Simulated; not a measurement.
# C3H8 + H2: molecular dynamics, part 2 of 2

The plan is to follow the two partners and see whether they stay together, part or react. The start is relaxed first. Runs: 400 steps of 1 fs at constant energy, with velocities drawn for 1000 K; 400 steps of 0.5 fs at constant energy, with velocities drawn for 1000 K. SMILES of the start: [H][H].CCC.

RKS B3LYP-D4/STO-3G. Earlier steps stand in the parts before.

**7. Snapshots as a file**

Extended XYZ, with forces in eV/Å:

```xyz
13
time_fs=50.0 T=580 dE=0.6393
H     0.601   -1.521   -3.914   -0.011   -0.089    0.073
H     0.529   -2.065   -3.431    0.011    0.090   -0.073
C     0.395   -0.846   -0.244    0.013   -0.767    0.301
C     0.397   -0.133    1.130   -4.511   -0.185    1.194
C    -0.667    1.089    1.145    2.320    0.231   -4.606
H     0.313   -0.123   -1.049    0.351    0.497   -0.515
H    -0.512   -1.472   -0.327    0.317   -0.171    0.037
H     1.315   -1.467   -0.375   -0.663    0.288   -0.022
H    -0.019   -0.830    1.949    0.998    0.692   -1.265
H     1.368    0.164    1.420    1.889    0.909    0.527
H    -0.863    1.534    2.037   -0.048    1.252    4.351
H    -1.647    0.807    0.804   -0.748   -0.981   -0.679
H    -0.388    1.991    0.483    0.082   -1.767    0.675
13
time_fs=100.0 T=712 dE=0.4232
H     1.359   -4.131   -3.816   -0.022    0.163   -0.151
H     1.288   -3.597   -4.312    0.022   -0.162    0.152
C     0.306   -0.458   -0.453    0.415   -0.395   -0.178
C     0.325   -0.097    1.052   -0.155   -2.326    0.683
C    -0.660    0.987    1.474    2.192    0.503   -2.020
H     0.872    0.272   -1.099   -0.952   -0.462    0.540
H    -0.720   -0.680   -0.793    0.107    0.661   -0.232
H     0.819   -1.419   -0.514    0.478   -0.336   -0.404
H     0.030   -1.015    1.656    0.538    0.709   -0.846
H     1.361    0.130    1.345    0.044    0.337    0.096
H    -0.422    1.151    2.491   -0.245    1.069    1.818
H    -1.646    0.627    1.331   -1.724   -0.188   -0.129
H    -0.417    1.836    0.810   -0.697    0.427    0.672
13
time_fs=150.0 T=670 dE=0.4961
H     1.972   -5.674   -4.687    0.094   -0.218    0.218
H     2.187   -6.172   -4.190   -0.094    0.218   -0.217
C     0.180   -0.075   -0.580   -0.759    2.521    0.429
C     0.301   -0.188    1.028    1.917    0.940   -2.171
C    -0.593    0.909    1.675    0.401   -2.197    3.383
H     0.489    0.984   -0.868    0.329   -1.292    0.459
H    -0.888   -0.016   -0.881    0.174   -0.885    0.204
H     0.726   -0.771   -1.241   -0.004   -0.263    0.626
H    -0.011   -1.155    1.397   -0.238   -0.978    0.112
H     1.428   -0.066    1.261   -1.918    0.000    0.039
H    -0.431    0.892    2.815   -0.374   -0.188   -1.617
H    -1.664    0.731    1.505    0.074    0.114   -0.302
H    -0.293    1.875    1.400    0.396    2.228   -1.161
13
time_fs=200.0 T=637 dE=0.5337
H     3.009   -8.199   -4.572   -0.192    0.242   -0.262
H     2.659   -7.758   -5.048    0.192   -0.242    0.262
C     0.029    0.344   -0.591    0.681   -1.811   -2.352
C     0.202   -0.131    0.843    2.317   -0.193    0.771
C    -0.465    0.737    1.924   -1.905    0.775    0.442
H     0.285    1.398   -0.721   -0.461    0.421   -0.131
H    -0.962    0.024   -1.026    0.719    0.995    0.486
H     0.808   -0.250   -1.188   -1.107    0.952    0.535
H    -0.155   -1.154    0.860   -0.241   -0.831    0.426
H     1.353   -0.170    1.006   -2.049    0.037    0.247
H    -0.512    0.297    2.954    0.460    0.251   -0.822
H    -1.499    1.102    1.690    0.173   -1.349   -0.265
H    -0.006    1.709    1.919    1.414    0.753    0.662
13
time_fs=250.0 T=507 dE=0.7291
H     3.353   -9.850   -5.400    0.297   -0.231    0.276
H     3.824  -10.216   -4.964   -0.297    0.231   -0.276
C    -0.094    0.764   -0.526    0.261    1.256   -0.654
C     0.184   -0.112    0.676   -1.794   -1.290    3.655
C    -0.427    0.581    2.033    2.535    0.482   -3.430
H     0.512    1.691   -0.372   -0.066   -0.502   -0.613
H    -1.153    1.143   -0.484    0.670   -0.833   -0.594
H     0.197    0.251   -1.490   -0.612    0.764    0.767
H    -0.328   -1.121    0.667    0.498    0.866   -0.639
H     1.233   -0.305    0.921    0.554    0.104   -0.644
H    -0.121   -0.013    2.838    0.229   -1.751    1.960
H    -1.509    0.529    1.890   -0.261    1.230    0.544
H     0.185    1.527    2.186   -2.013   -0.327   -0.351
13
time_fs=300.0 T=485 dE=0.7658
H     4.629  -12.226   -5.364   -0.390    0.187   -0.258
H     4.057  -11.951   -5.743    0.390   -0.188    0.258
C    -0.210    1.194   -0.411    2.005    0.620    0.236
C     0.063   -0.024    0.617   -3.534   -0.664   -2.810
C    -0.268    0.322    2.061    0.716    2.700    1.194
H     0.548    2.058   -0.265   -1.614   -1.284    0.172
H    -1.253    1.557   -0.440    0.177    0.088    0.906
H    -0.053    0.890   -1.455    0.353   -0.611   -0.062
H    -0.670   -0.854    0.235    1.456    1.238    0.906
H     1.059   -0.437    0.517    0.947    0.041   -0.148
H     0.006   -0.467    2.794    0.349    0.709   -0.231
H    -1.283    0.602    2.243   -2.092   -0.969   -0.438
H     0.090    1.389    2.275    1.238   -1.869    0.274
13
time_fs=350.0 T=565 dE=0.6393
H     4.772  -14.057   -6.077    0.451   -0.120    0.212
H     5.423  -14.230   -5.772   -0.451    0.120   -0.212
C    -0.351    1.481   -0.200    0.942    1.855    1.113
C    -0.049    0.141    0.481   -0.804   -1.469   -2.212
C    -0.139    0.201    1.993   -0.751   -5.097    1.353
H     0.237    2.230    0.386    0.092   -0.045   -0.943
H    -1.385    1.801    0.020   -0.108   -0.382   -0.773
H    -0.060    1.514   -1.280   -0.539    0.021    0.725
H    -0.849   -0.559    0.098    0.901    0.145    0.413
H     0.942   -0.250    0.123   -0.639    0.222    0.469
H    -0.150   -0.910    2.383   -0.387    1.897   -1.009
H    -1.096    0.592    2.356    0.330    0.885    0.183
H     0.769    0.481    2.470    0.964    1.967    0.680
13
time_fs=400.0 T=515 dE=0.7209
H     6.203  -16.230   -6.187   -0.470    0.043   -0.147
H     5.500  -16.166   -6.406    0.470   -0.043    0.147
C    -0.416    1.815    0.096   -1.712   -1.125   -1.582
C    -0.183    0.275    0.332    1.452    0.124    0.519
C    -0.043   -0.035    1.929   -2.731    0.493   -2.819
H     0.474    2.346    0.361    0.766    1.042    0.663
H    -1.353    2.188    0.595    1.108   -0.240    0.023
H    -0.590    1.974   -1.006    0.266   -0.077    0.849
H    -1.033   -0.233   -0.111   -0.549   -0.735   -0.140
H     0.768   -0.043   -0.270   -1.676    0.459    1.404
H     0.155   -1.126    2.109   -0.019    1.236    0.411
H    -0.944    0.430    2.438    0.290   -1.639   -0.542
H     0.655    0.700    2.196    2.806    0.462    1.214
```

Reading of run 1. The temperature starts at 1000 K and averages 622 K in the second half, where it ranges from 414 to 815 K. About half is expected from a start at a minimum: kinetic energy passes into potential energy until both shares match. The total energy strays from its start by at most 3.36 meV/atom, 4.9 % of the mean kinetic energy, fair for a step of 1 fs. The bonds all hold. The partners' closest contact goes from 2.62 to 17.89 Å: they drift apart.

**8. Run 2**

400 steps of 0.5 fs at constant energy, with velocities drawn for 1000 K, from the relaxed start. H is given a mass of 3.016 u.

input.yaml

```yaml
crystal:
  periodic: [false, false, false]
  atoms:
    - { symbol: H, position_ang: [-0.320954, -0.001625, -3.212427] }
    - { symbol: H, position_ang: [-0.10199, 0.551104, -3.633297] }
    - { symbol: C, position_ang: [0.47617, -1.134342, 0.026304] }
    - { symbol: C, position_ang: [0.382803, -0.062939, 1.149539] }
    - { symbol: C, position_ang: [-0.658823, 1.044133, 0.821186] }
    - { symbol: H, position_ang: [0.777123, -0.67148, -0.925863] }
    - { symbol: H, position_ang: [-0.497591, -1.625712, -0.12233] }
    - { symbol: H, position_ang: [1.217263, -1.905802, 0.285612] }
    - { symbol: H, position_ang: [0.107954, -0.552889, 2.099915] }
    - { symbol: H, position_ang: [1.374271, 0.400147, 1.295593] }
    - { symbol: H, position_ang: [-0.702803, 1.788504, 1.630908] }
    - { symbol: H, position_ang: [-1.661806, 0.607863, 0.697121] }
    - { symbol: H, position_ang: [-0.391717, 1.562937, -0.112163] }
basis:
  gaussian: { orbitals: STO-3G }
hamiltonian:
  xc: b3lyp
  dispersion: d4
md:
  timestep: 0.5
  n_steps: 400
  ensemble: nve
  temperature: 1000.0
  initial_velocities: maxwell_boltzmann
  seed: 343403
  masses: [{ species: H, mass: 3.016 }]
```

Run with:

```console
$ dft run input.yaml --threads 1 --pin off --max-ram 2048MiB --backend cpu --events-out ev --progress --plain --runs-dir out
```

Output, cut to the lines that bear on the results:

```text
Warning: RAYON_NUM_THREADS=1 ignored (pool sized by the plan → 1); use --threads N
[...]
Functional definition: B3LYP
[...]
364 factors; integrals over basis functions are off by at most 1.4e-5 eV
[...]
mean field -3235.41613914 eV, -118.8993500697 hartree, gradient 2.0e-5 eV, S^2 0.000000; 0 other end points of the search recorded, 0 dependent functions left out
[...]
reference -3235.41634513 eV, -118.8993576395 hartree; 14, 14 occupied and 11, 11 virtual orbitals, 364 factors
md step     0: t =     0.00 fs  T =  1000.0 K  F+E_penalty+E_count = -3235.65888693 eV  E_kin = 1.421860 eV  conserved = -3234.23702694 eV  (18 SCF iters)
[...]
md step    19: t =     9.50 fs  T =   559.8 K  F+E_penalty+E_count = -3235.02909950 eV  E_kin = 0.796012 eV  conserved = -3234.23308717 eV  (24 SCF iters)
[...]
md step    38: t =    19.00 fs  T =   444.3 K  F+E_penalty+E_count = -3234.86130484 eV  E_kin = 0.631716 eV  conserved = -3234.22958878 eV  (18 SCF iters)
[...]
md step    57: t =    28.50 fs  T =   472.9 K  F+E_penalty+E_count = -3234.90422546 eV  E_kin = 0.672419 eV  conserved = -3234.23180683 eV  (18 SCF iters)
[...]
md step    76: t =    38.00 fs  T =   592.0 K  F+E_penalty+E_count = -3235.07658378 eV  E_kin = 0.841783 eV  conserved = -3234.23480081 eV  (24 SCF iters, 3 dispersion substeps)
md step    77: t =    38.50 fs  T =   591.4 K  F+E_penalty+E_count = -3235.07581776 eV  E_kin = 0.840900 eV  conserved = -3234.23491807 eV  (24 SCF iters, 3 dispersion substeps)
md step    78: t =    39.00 fs  T =   567.3 K  F+E_penalty+E_count = -3235.04126288 eV  E_kin = 0.806559 eV  conserved = -3234.23470370 eV  (24 SCF iters, 3 dispersion substeps)
```

**9. The log goes on: dynamics from the start**

Output, continued, cut to the lines that bear on the results:

```text
md step    79: t =    39.50 fs  T =   522.0 K  F+E_penalty+E_count = -3234.97632896 eV  E_kin = 0.742160 eV  conserved = -3234.23416878 eV  (24 SCF iters, 3 dispersion substeps)
[...]
md step   102: t =    51.00 fs  T =   460.8 K  F+E_penalty+E_count = -3234.88724642 eV  E_kin = 0.655126 eV  conserved = -3234.23212061 eV  (24 SCF iters, 3 dispersion substeps)
[...]
md step   125: t =    62.50 fs  T =   573.5 K  F+E_penalty+E_count = -3235.04920109 eV  E_kin = 0.815397 eV  conserved = -3234.23380429 eV  (20 SCF iters, 3 dispersion substeps)
[...]
md step   148: t =    74.00 fs  T =   390.7 K  F+E_penalty+E_count = -3234.78704534 eV  E_kin = 0.555473 eV  conserved = -3234.23157209 eV  (18 SCF iters, 3 dispersion substeps)
[...]
md step   170: t =    85.00 fs  T =   752.2 K  F+E_penalty+E_count = -3235.30476126 eV  E_kin = 1.069500 eV  conserved = -3234.23526175 eV  (24 SCF iters, 3 dispersion substeps)
md step   171: t =    85.50 fs  T =   675.5 K  F+E_penalty+E_count = -3235.19481378 eV  E_kin = 0.960411 eV  conserved = -3234.23440281 eV  (24 SCF iters, 3 dispersion substeps)
```

**10. The log goes on: dynamics from the start**

Output, continued, cut to the lines that bear on the results:

```text
md step   172: t =    86.00 fs  T =   581.2 K  F+E_penalty+E_count = -3235.05963670 eV  E_kin = 0.826363 eV  conserved = -3234.23327349 eV  (24 SCF iters, 3 dispersion substeps)
[...]
md step   190: t =    95.00 fs  T =   451.9 K  F+E_penalty+E_count = -3234.87376176 eV  E_kin = 0.642599 eV  conserved = -3234.23116285 eV  (24 SCF iters, 3 dispersion substeps)
[...]
md step   208: t =   104.00 fs  T =   382.2 K  F+E_penalty+E_count = -3234.77369514 eV  E_kin = 0.543483 eV  conserved = -3234.23021194 eV  (18 SCF iters, 3 dispersion substeps)
[...]
md step   226: t =   113.00 fs  T =   638.6 K  F+E_penalty+E_count = -3235.14117476 eV  E_kin = 0.907991 eV  conserved = -3234.23318347 eV  (24 SCF iters, 3 dispersion substeps)
[...]
md step   398: t =   199.00 fs  T =   734.5 K  F+E_penalty+E_count = -3235.27908741 eV  E_kin = 1.044406 eV  conserved = -3234.23468165 eV  (23 SCF iters)
[...]
Atom 3 at     0.246592    -0.113760     1.319359 Å, force     0.617270     0.153390    -1.171691 eV/Å
Atom 4 at    -0.453929     1.189620     0.829102 Å, force    -0.705352     0.600073     0.341759 eV/Å
Atom 5 at     1.957511    -0.537367    -0.016474 Å, force    -0.657850     0.254522    -0.510798 eV/Å
Atom 6 at     0.365011    -1.020424    -0.719257 Å, force    -1.123095     0.120489    -1.843335 eV/Å
Atom 7 at     1.146368    -1.916542     0.517377 Å, force     0.068956    -2.307029     0.762925 eV/Å
Atom 8 at    -0.490137    -0.687632     1.863454 Å, force    -0.739797    -0.906697    -0.004668 eV/Å
Atom 9 at     0.997128     0.114729     2.077109 Å, force     0.527278     0.306289     0.192074 eV/Å
Atom 10 at    -1.292696     1.427504     1.562535 Å, force     1.181561     0.181394    -0.923440 eV/Å
Atom 11 at    -0.919625     1.026298    -0.158452 Å, force    -0.085844    -0.119540     0.125688 eV/Å
Atom 12 at     0.241971     2.059490     0.692665 Å, force    -0.465768    -0.639193     0.467257 eV/Å
Dipole moment:     0.007446    -0.014183     0.011362 e Å
```

It took 6.6 min on 1 thread of an x86-64 CPU, shared host; peak memory 0.12 GiB.

**11. The trajectory**

One step in 29; energies are changes from step 0:

| time (fs) | T (K) | potential energy change (meV/atom) | total energy change (meV/atom) | closest contact of the partners (Å) |
| --- | --- | --- | --- | --- |
| 0.0 | 1000 | 0.0 | 0.00 | 2.62 |
| 14.5 | 797 | 22.4 | 0.17 | 2.45 |
| 29.0 | 542 | 50.5 | 0.34 | 2.07 |
| 43.5 | 365 | 69.8 | 0.40 | 1.84 |
| 58.0 | 309 | 76.1 | 0.49 | 1.84 |
| 72.5 | 287 | 78.6 | 0.55 | 2.24 |
| 87.0 | 393 | 66.9 | 0.48 | 2.31 |
| 101.5 | 648 | 38.7 | 0.26 | 2.62 |
| 116.0 | 731 | 29.6 | 0.21 | 2.61 |
| 130.5 | 815 | 20.3 | 0.11 | 2.80 |
| 145.0 | 809 | 21.0 | 0.08 | 3.16 |
| 159.5 | 657 | 37.8 | 0.25 | 3.60 |
| 174.0 | 414 | 64.6 | 0.47 | 3.86 |
| 188.5 | 342 | 72.5 | 0.54 | 4.06 |
| 200.0 | 717 | 31.1 | 0.21 | 4.32 |

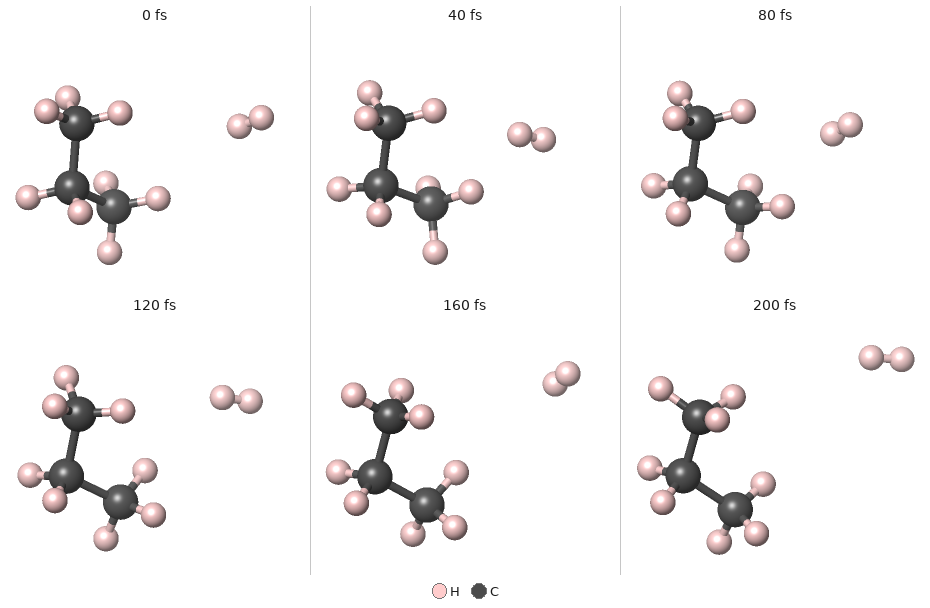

Six frames of the run, seen from a chosen angle. Sticks join atoms within a bonding distance in each frame.

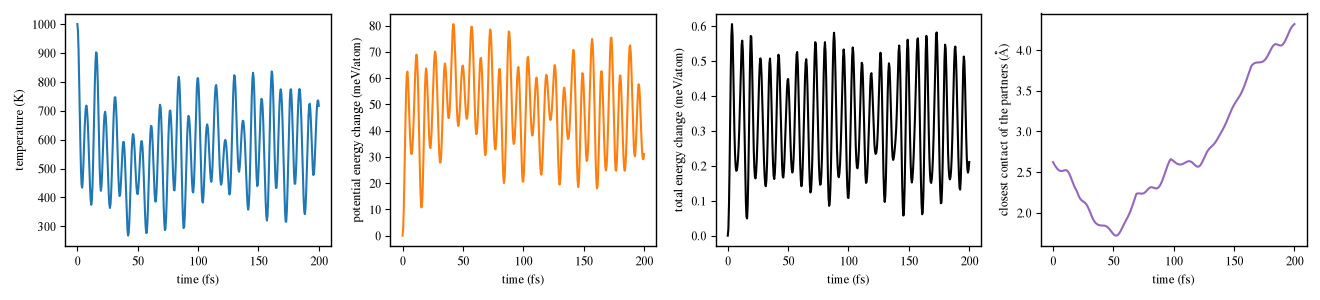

Time series of the run, each on its own scale.

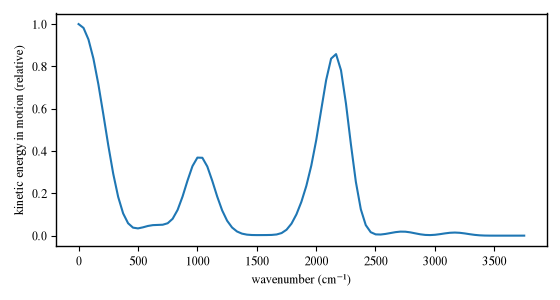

Power spectrum of the mass-weighted velocities; a run of 200 fs resolves no finer than about 330 cm⁻¹.

Maxima of the velocity power spectrum (cm⁻¹, relative height; resolution about 330 cm⁻¹): 1000 (37), 2170 (86).

**12. Positions and forces**

Extended XYZ, with forces in eV/Å:

```xyz
13
time_fs=25.0 T=530 dE=0.6728
H    -0.246   -0.309   -3.092   -0.226   -1.115   -0.561
H    -0.135    0.332   -2.823    0.163    1.165    0.396
C     0.542   -1.045   -0.078   -1.835   -1.991   -0.094
C     0.303   -0.106    1.125    0.057   -0.841    1.446
C    -0.623    1.066    0.818   -3.563   -1.141   -1.952
H     0.645   -0.485   -1.005    0.932    0.277   -0.174
H    -0.394   -1.654   -0.280    0.890    0.485    0.468
H     1.358   -1.791    0.111   -0.339    0.869   -0.319
H    -0.153   -0.671    1.992    0.759    0.288   -0.724
H     1.283    0.277    1.439    0.168    0.140    0.271
H    -0.495    1.912    1.410    0.622    1.855    2.522
H    -1.788    0.776    0.954    3.189    0.682   -1.046
H    -0.363    1.495   -0.173   -0.815   -0.673   -0.232
13
time_fs=50.0 T=412 dE=0.8423
H    -0.193   -0.265   -3.035   -0.094    0.023   -0.410
H    -0.300   -0.137   -2.331   -0.140    0.069   -0.096
C     0.542   -1.013   -0.124    1.238    2.433   -0.998
C     0.242   -0.147    1.130    0.886    0.158   -1.137
C    -0.635    1.083    0.776    5.371    4.097    1.981
H     0.779   -0.301   -0.978    0.031   -1.054    1.221
H    -0.253   -1.628   -0.457   -1.635   -0.938   -0.268
H     1.404   -1.643    0.025    0.788   -0.570    0.244
H    -0.204   -0.757    1.886   -0.993   -0.710    1.015
H     1.219    0.139    1.556   -0.059    0.447   -0.169
H    -0.319    2.019    1.474   -0.806   -2.564   -1.754
H    -1.614    0.951    0.960   -4.838   -1.043    0.767
H    -0.518    1.470   -0.239    0.251   -0.347   -0.397
13
time_fs=75.0 T=546 dE=0.6494
H    -0.368   -0.050   -3.041   -0.469   -0.978    0.704
H    -0.609   -0.612   -2.592    0.404    1.025   -0.862
C     0.635   -0.955   -0.134   -0.007   -2.132   -0.067
C     0.213   -0.131    1.116    0.943   -1.463    1.903
C    -0.575    1.152    0.834   -4.503   -2.354   -1.919
H     1.164   -0.364   -0.889   -0.503    0.516   -0.335
H    -0.286   -1.492   -0.559    1.439    0.951    0.254
H     1.406   -1.761    0.103   -1.195    0.794    0.279
H    -0.332   -0.838    1.822    0.322    0.877   -0.787
H     1.115    0.175    1.696   -0.061   -0.276   -0.425
H    -0.316    1.921    1.513    0.569    1.690    0.552
H    -1.730    0.963    0.924    2.246    0.283    0.409
H    -0.530    1.341   -0.251    0.816    1.067    0.293
13
time_fs=100.0 T=813 dE=0.2678
H    -0.757   -0.068   -3.001   -0.185   -1.083   -0.428
H    -0.872   -0.763   -3.270    0.173    1.091    0.404
C     0.729   -0.967   -0.084   -1.925    0.187    1.565
C     0.233   -0.138    1.163    0.117   -0.199   -1.159
C    -0.596    1.143    0.823   -1.035   -0.425   -0.236
H     1.442   -0.365   -0.585    0.996    0.854   -1.362
H    -0.156   -1.199   -0.699    0.467   -0.149   -0.301
H     1.228   -1.874    0.256   -0.001   -0.456    0.049
H    -0.366   -0.781    1.789   -0.534   -0.588    0.638
H     1.123    0.105    1.716    0.841    0.539    0.771
H    -0.394    1.968    1.536   -0.123   -0.276   -0.236
H    -1.690    0.883    0.846    0.836    0.353    0.215
H    -0.417    1.489   -0.207    0.372    0.153    0.080
13
time_fs=125.0 T=461 dE=0.7717
H    -1.210   -0.417   -3.139   -0.057    0.080    0.385
H    -1.099   -0.563   -3.836    0.060   -0.079   -0.378
C     0.774   -0.945   -0.011    2.069    1.412   -0.844
C     0.253   -0.139    1.239    0.469    0.380    0.394
C    -0.622    1.079    0.774    4.273    3.607    3.706
H     1.714   -0.392   -0.504   -1.982   -1.623    1.592
H     0.050   -0.950   -0.849   -0.267   -0.318    0.528
H     1.010   -1.982    0.318    0.237    0.417   -0.579
H    -0.358   -0.804    1.899    0.297    0.256   -0.353
H     1.137    0.239    1.878   -1.295   -0.645   -1.114
H    -0.511    1.950    1.583   -0.738   -2.345   -1.353
H    -1.639    0.883    0.671   -2.501   -0.638   -0.912
H    -0.109    1.603   -0.038   -0.565   -0.504   -1.071
13
time_fs=150.0 T=484 dE=0.7399
H    -1.598   -0.819   -3.618   -0.366   -0.893    0.763
H    -1.388   -0.307   -4.054    0.368    0.894   -0.759
C     0.838   -0.923    0.052   -2.754   -0.703    1.870
C     0.291   -0.112    1.309   -1.604   -0.397   -2.567
C    -0.528    1.139    0.811   -1.304   -4.041   -4.512
H     1.742   -0.511   -0.243    2.887    0.778   -0.698
H     0.176   -0.822   -0.802   -0.659   -0.023   -0.307
H     0.905   -1.995    0.304    0.420    0.207   -0.141
H    -0.427   -0.748    1.859    0.463    0.056    0.303
H     1.131    0.173    1.899    1.039    0.388    1.254
H    -0.830    1.724    1.586   -1.154    2.507    3.302
H    -1.543    0.680    0.305    3.044    1.669    1.173
H     0.036    1.755    0.071   -0.380   -0.441    0.319
13
time_fs=175.0 T=590 dE=0.5867
H    -1.882   -0.976   -4.308    0.029    0.190    0.073
H    -1.778   -0.297   -4.053   -0.029   -0.189   -0.071
C     0.887   -0.919    0.136    0.889   -0.684   -1.608
C     0.265   -0.110    1.304    1.045    0.398    0.847
C    -0.524    1.149    0.803    1.101    0.791    3.078
H     1.972   -0.604   -0.129   -2.163   -0.098    0.138
H     0.166   -0.843   -0.748    1.421   -0.040    0.791
H     0.970   -2.014    0.366   -0.183    0.732    0.137
H    -0.386   -0.811    1.877    0.134    0.609   -0.026
H     1.101    0.277    1.980   -1.129   -0.742   -0.512
H    -1.130    1.568    1.716    1.323   -0.301   -2.275
H    -1.137    0.915   -0.008   -2.245   -0.972   -1.596
H     0.199    1.847    0.327   -0.194    0.305    1.024
13
time_fs=200.0 T=717 dE=0.4048
H    -2.107   -0.788   -4.890   -0.223    0.300    1.391
H    -2.225   -0.629   -4.155    0.223   -0.300   -1.390
C     0.941   -0.952    0.157    1.382    2.356    2.563
C     0.247   -0.114    1.319    0.617    0.153   -1.172
C    -0.454    1.190    0.829   -0.705    0.600    0.342
H     1.958   -0.537   -0.017   -0.658    0.255   -0.511
H     0.365   -1.020   -0.719   -1.123    0.120   -1.843
H     1.146   -1.917    0.517    0.069   -2.307    0.763
H    -0.490   -0.688    1.863   -0.740   -0.907   -0.005
H     0.997    0.115    2.077    0.527    0.306    0.192
H    -1.293    1.427    1.562    1.182    0.181   -0.923
H    -0.920    1.026   -0.159   -0.086   -0.119    0.126
H     0.242    2.059    0.693   -0.466   -0.639    0.467
```

Reading of run 2. The temperature starts at 1000 K and averages 583 K in the second half, where it ranges from 316 to 836 K; a mean near half the start is what vibrations about a minimum give, since they share energy equally between motion and strain. The total energy strays from its start by at most 0.61 meV/atom, 1.0 % of the mean kinetic energy, so a step of 0.5 fs is short enough over this time. The bonding pattern survives the run. The partners' closest contact goes from 2.62 to 4.32 Å: they drift apart.

**13. What came out**

This closing draws on all 2 parts.

```
                                 quantity                                    value
                  relaxation of the start                 12 moves, 0.119 eV lower
                            run 1: length                        400 steps of 1 fs
  run 1: temperature, first and last step                           1000 and 515 K
          run 1: temperature, second half            mean 622 K, from 414 to 815 K
     run 1: potential energy, second half  +43 meV/atom from this run's first step
run 1: largest change of the total energy                            3.36 meV/atom
            run 1: bonds formed or broken                                        0
                            run 2: length                      400 steps of 0.5 fs
  run 2: temperature, first and last step                           1000 and 717 K
          run 2: temperature, second half            mean 583 K, from 316 to 836 K
     run 2: potential energy, second half  +46 meV/atom from this run's first step
run 2: largest change of the total energy                            0.61 meV/atom
            run 2: bonds formed or broken                                        0
```

In words: Mean temperatures of the second halves: 622 K, 583 K. No bond formed or broke in any run. In the last run: the partners' closest contact goes from 2.62 to 4.32 Å: they drift apart. Averages from a run of 200 fs with 13 atoms are rough. The basis is very small, so the numbers are rough.
